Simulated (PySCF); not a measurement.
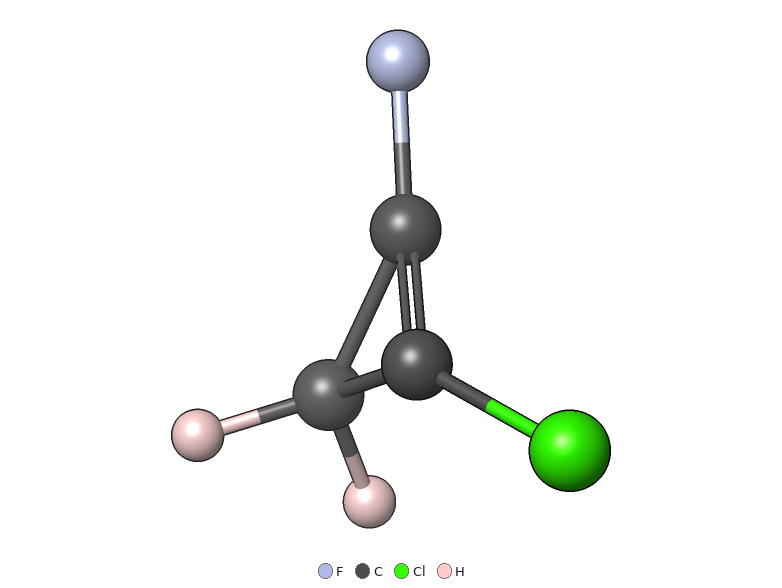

Ball-and-stick drawing of a structure.

Geometry: a distorted geometry made from a computed GFN2-xTB structure, not a minimum.

Description:

The molecule is C₃H₂ClF. As SMILES it reads `FC1=C(Cl)C1`. Independent rings (smallest set): 1 of 3 members. Among its groups: alkene, C–F bond, C–Cl bond.

Cost: the PBE0/pcSseg-1 NMR shielding run behind this (7 atoms in its input) took 8.9 s of wall time on one thread of Intel Xeon Platinum 8375C, with a peak memory of 0.44 GiB. The host was shared with other jobs, which can slow a run.
